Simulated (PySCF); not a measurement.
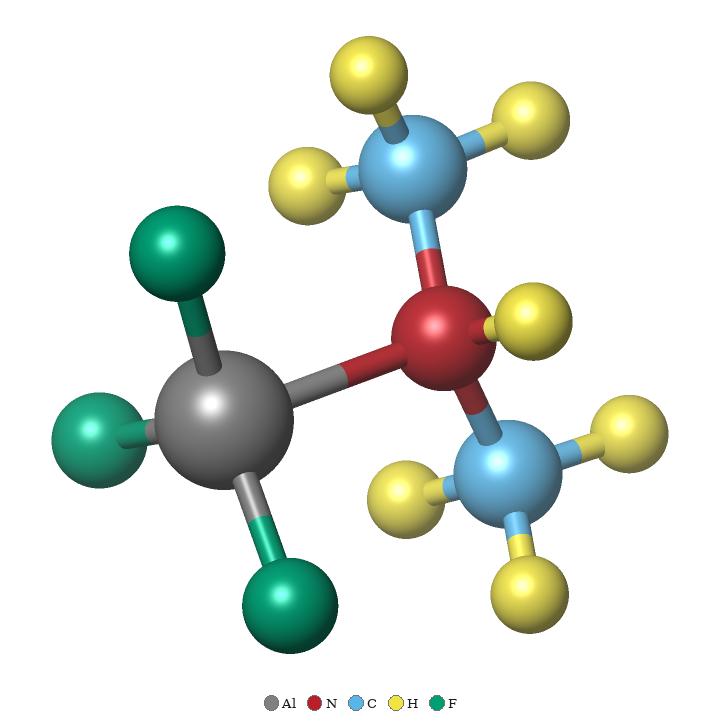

Rendered structure (ball-and-stick style). Every bond is drawn as one stick, whatever its order.

**Count the atoms of each element.**

C₂H₇AlF₃N, 14 atoms: 2 carbon, 7 hydrogen, 1 aluminium, 3 fluorine and 1 nitrogen.

**How many bonds of each kind are drawn?**

6 C–H, 3 Al–F, 2 C–N, 1 Al–N, 1 N–H. Sticks follow a distance rule.

**Which point group does it belong to?**

Cs.

The parts below concern this one geometry. Atoms keep their numbers from picture to picture. The computed structure is the end point of a PBE0-D3(BJ)/def2-SVP optimisation. No frequency run is at hand to confirm it as a minimum.

Geometry

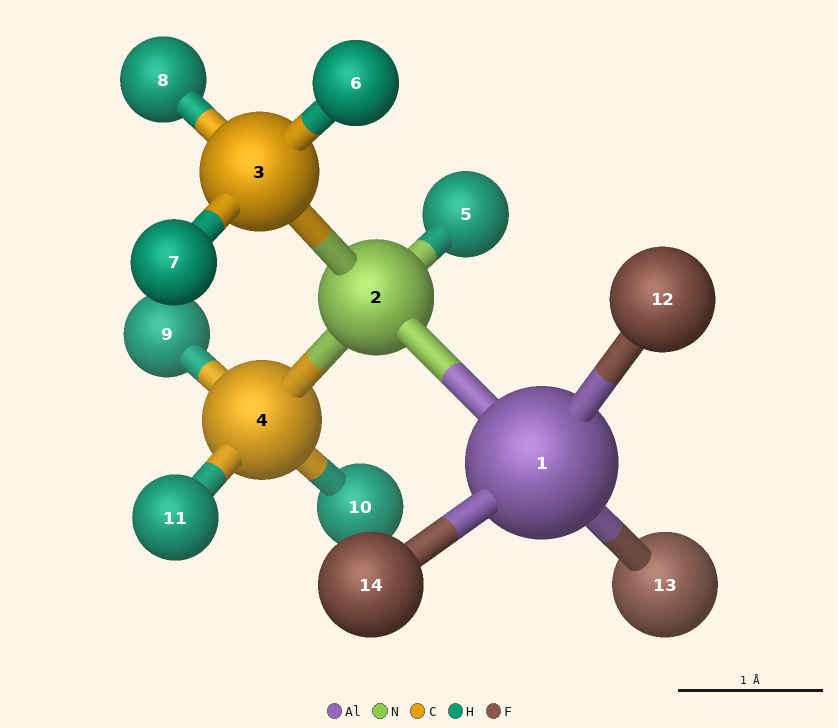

No frequency run is at hand to confirm it as a minimum.

Give the bond lengths.

```tsv
bond	length (Å)
Al1–N2	1.990
Al1–F12	1.670
Al1–F13	1.670
Al1–F14	1.673
N2–C3	1.470
N2–C4	1.470
N2–H5	1.022
C3–H6	1.098
C3–H7	1.099
C3–H8	1.101
C4–H9	1.101
C4–H10	1.098
C4–H11	1.099
```

Core levels

No frequency run is at hand to confirm it as a minimum. Method: delta-SCF UKS SCAN, pcX-2 on the ionised atom (unc-x2c-TZVPall on a metal), pcseg-1 elsewhere, spin-free X2C (PySCF 2.14.0).

Give the core-electron binding energies (to vacuum; p and d levels without spin–orbit splitting) of Al1 1s, Al1 2p, N2 1s, C3 1s, F12 1s.

```csv
atom,level,binding energy (eV)
Al1,1s,1567.8
Al1,2p,81.1
N2,1s,407.6
C3,1s,292.8
F12,1s,691.3
```

Levels of theory compared

No frequency run is at hand to confirm it as a minimum. Program: PySCF 2.14.0.

Tabulate HOMO energy (eV), HOMO–LUMO gap (eV) at these levels: B3LYP/def2-SVPD; B3LYP/pcSseg-1 (pcSseg-2 on Al); PBE/pcSseg-1 (pcSseg-2 on Al); PBE0/pcSseg-1 (pcSseg-2 on Al).

| level | HOMO energy (eV) | HOMO–LUMO gap (eV) |
| --- | --- | --- |
| B3LYP/def2-SVPD | −9.62 | 9.02 |
| B3LYP/pcSseg-1 (pcSseg-2 on Al) | −9.53 | 9.47 |
| PBE/pcSseg-1 (pcSseg-2 on Al) | −8.07 | 7.46 |
| PBE0/pcSseg-1 (pcSseg-2 on Al) | −9.78 | 10.06 |

Excitation

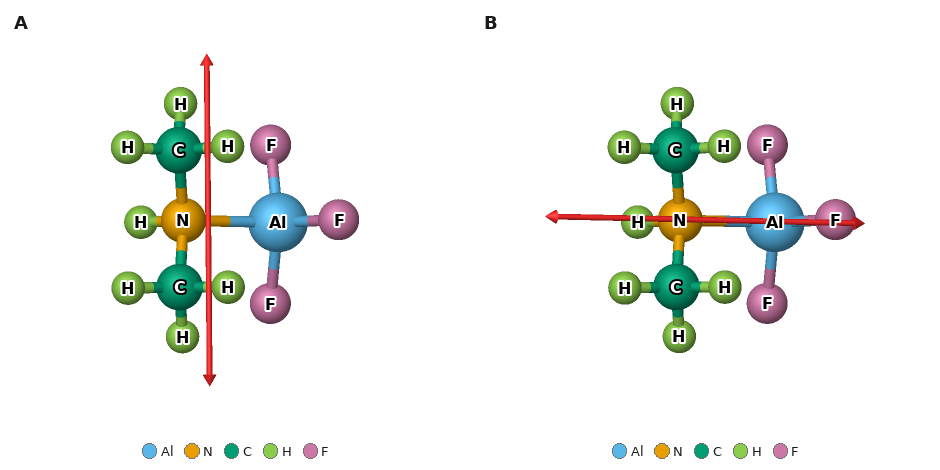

The double arrows show the directions of two transition dipoles from the ground state (lengths mean nothing). No frequency run is at hand to confirm it as a minimum. Properties computed with TDDFT B3LYP/def2-SVPD, vertical, gas phase, core orbitals frozen in the response (PySCF 2.14.0).

**One belongs to singlet state 10 and one to singlet state 12. Which is which?**

A: state 12, 9.89 eV (125 nm), oscillator strength 0.027, mainly HOMO−7 → LUMO (weight 0.90).
B: state 10, 9.60 eV (129 nm), oscillator strength 0.057, mainly HOMO−6 → LUMO (weight 0.93).

Run times: 6 timed runs behind this (inputs of 14 atoms) needed 32 s to 5.5 min of wall time each (median 50 s), on one thread of Intel Xeon at 2.7 GHz. Of these: B3LYP/pcSseg-1 Al:pcSseg-2 NMR shielding, 32 s; PBE/pcSseg-1 Al:pcSseg-2 NMR shielding, 38 s; PBE0/pcSseg-1 Al:pcSseg-2 NMR shielding, 42 s; PBE0-D3(BJ)/def2-SVP geometry optimisation, 3.1 min; TDDFT B3LYP/def2-SVPD, 5.5 min. Each time covers all that its run computed. The hosts were shared with other jobs.
